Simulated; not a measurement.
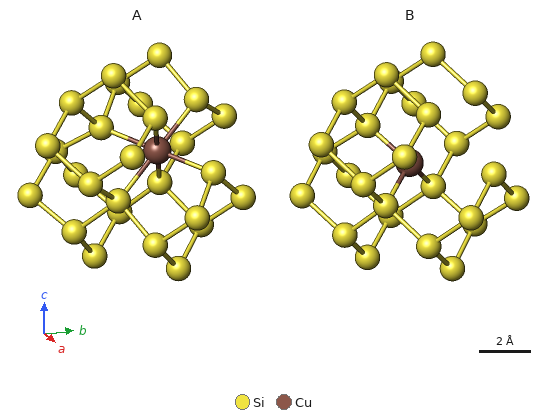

Two geometries of a defect cell of composition Si62Cu (cell charge +1), drawn at one scale. One is the start of a relaxation, the other its converged end. A ball-and-stick model of the atoms within 5.0 Å of the atom that moves most (axes of the cell of the calculation (origin shifted)), seen slightly off an axis.

The calculation used an electronic-structure code, DFT, PBEsol, PAW, plane waves. Set-up: plane-wave cutoff 420 eV; k-point mesh 1 × 1 × 1; mesh shifted by (0.25, 0.25, 0.25); collinear spin; atoms relaxed in a fixed cell; force threshold 0.03 eV/Å; at most 80 steps.

Question: Which of the two is the end point?

Answer: Structure A is the relaxed one. The atom that moves furthest is the Cu atom (1.15 Å along [1 1 1]). Largest moves by element: Cu 1.15 Å, Si 0.34 Å. The cell doesn't change. Near-neighbour distances that change, for instance: Cu–Si 3.847 → 2.630 Å, Cu–Si 3.820 → 2.634 Å, Cu–Si 2.305 → 2.631 Å, Cu–Si 2.348 → 2.626 Å. New bonds form: Cu–Si (3.82 → 2.63 Å), Cu–Si (3.83 → 2.63 Å), Cu–Si (3.85 → 2.63 Å). Among the angles between lasting bonds that change: Si–Cu–Si 110.9° → 81.7°, Si–Cu–Si 109.1° → 81.8°, Si–Cu–Si 108.0° → 81.7°. The energy falls by 0.907 eV per cell of the calculation in 8 geometry steps. Largest force component: 0.83 eV/Å at the start, 0.013 eV/Å at the end.

Limits of the set-up: the cell is charged, on a uniform background, and energies carry no finite-size correction.

Run time: the PBEsol relaxation behind this (63 atoms in its input) took 17 s on one NVIDIA GB300 GPU, with 8 threads of Arm Neoverse V2. The command was `dft run in.yaml --threads 8 --pin off --max-ram 118750MiB --runs-dir r --events-out ev --progress --plain --backend cuda --devices 0,`. The host was shared, so the time is rough. The program was a development build.
